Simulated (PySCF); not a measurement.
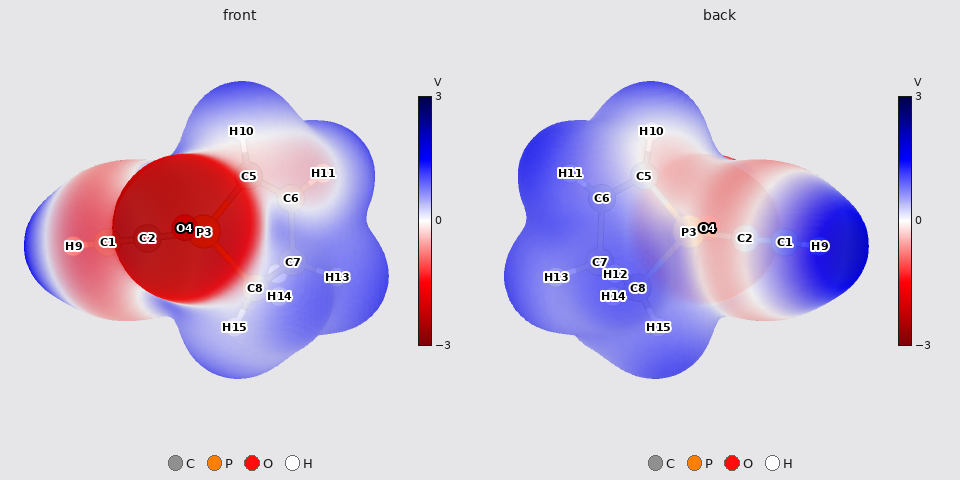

Figure 1: C₆H₇OP. The molecular electrostatic potential painted on the density surface at 0.002 e/bohr³, seen from the front and from behind; red is negative and blue positive.

Geometry: GFN2-xTB.

Theory: PBE0/pcSseg-1, SCF density, gas phase, non-relativistic in PySCF.

The calculation's input:

```
{"job": {"kind": "nmr", "xc": "PBE0", "basis": "pcSseg-1"}, "charge": 0, "multiplicity": 1}
C      2.959419     0.088563     0.637280
C      2.014684    -0.012681    -0.097446
P      0.670954    -0.162713    -1.251988
O      1.089640    -0.520477    -2.609481
C     -0.315126     1.332936    -0.986053
C     -1.306380     1.094333    -0.139033
C     -1.414794    -0.286112     0.439606
C     -0.570596    -1.232945    -0.414400
H      3.780064     0.176585     1.289427
H     -0.110929     2.273354    -1.468483
H     -2.023943     1.839138     0.173581
H     -1.039270    -0.258924     1.467083
H     -2.458399    -0.605995     0.483648
H     -1.167364    -1.681246    -1.213282
H     -0.112376    -2.035826     0.161972
```

Command:

```sh
OMP_NUM_THREADS=1 python probes_run.py task.json out
```

Question: Where is the surface potential most negative and most positive?

Answer: The most negative region (about −2.3 V) lies over O4, the most positive (about +1.9 V) over H9. O4 is a likely acceptor of a hydrogen bond.

Question: How polar is the molecule by this calculation?

Answer: Its dipole moment is 4.84 D.

The PBE0/pcSseg-1 NMR shielding run behind this (15 atoms in its input) took 31 s on one thread of Arm Neoverse V1, with a peak memory of 0.81 GiB. The host was shared, so the time is rough.
